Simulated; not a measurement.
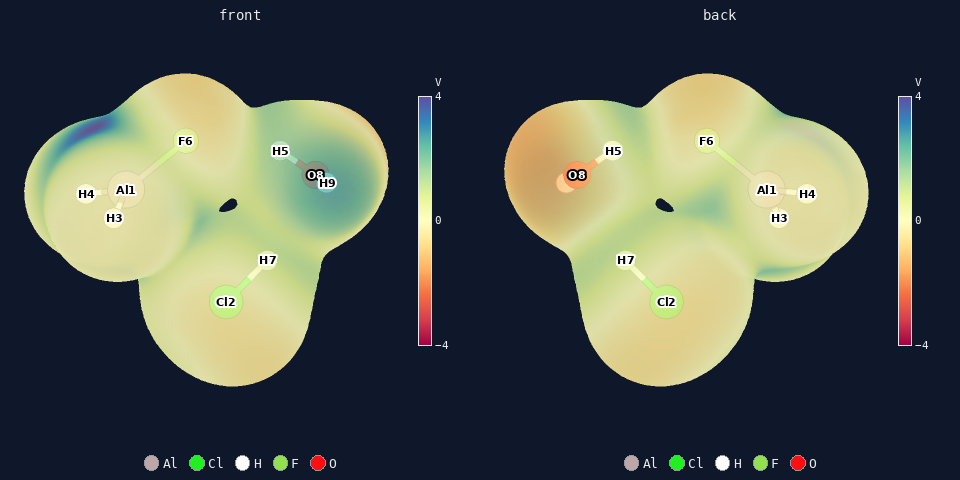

Figure 1: AlFH2···HCl···H2O. The electrostatic potential painted on the density surface at 0.002 e/bohr³, seen from the front and from behind; red is negative and blue positive.

Not at a stationary point (largest force 1.4 eV/Å).

Method: UKS r2SCAN/6-31G*.

```xyz
9

Al   -1.5277   -0.9386   -0.9295
Cl    1.6040    0.4909   -1.6715
H    -1.0321   -2.4272   -1.1468
H    -2.3368   -0.0314   -1.9443
H     0.2374    0.8091    1.6801
F    -1.3317   -0.3059    0.6709
H     1.6066    1.0004   -0.4581
O     1.1603    1.1007    1.7509
H     1.6199    0.3020    2.0483
```

Describe the electrostatic potential map.

Answer. The most negative region (about −1.5 V, or −35 kcal/mol for a unit charge) lies over O8, the most positive (about +3.6 V, or +83 kcal/mol for a unit charge) over Al1. Cl2 shows a σ-hole: about +0.4 V, or +9 kcal/mol for a unit charge at the tip opposite its bond, against about −0.2 V on its flanks. O8 is a likely acceptor of a hydrogen bond.

The r2SCAN/6-31G* relaxation behind this (9 atoms in its input) took 62 s of wall time on 2 threads of Arm Neoverse N1, with a peak memory of 0.22 GiB. The host was shared with other jobs. The program was a development build.
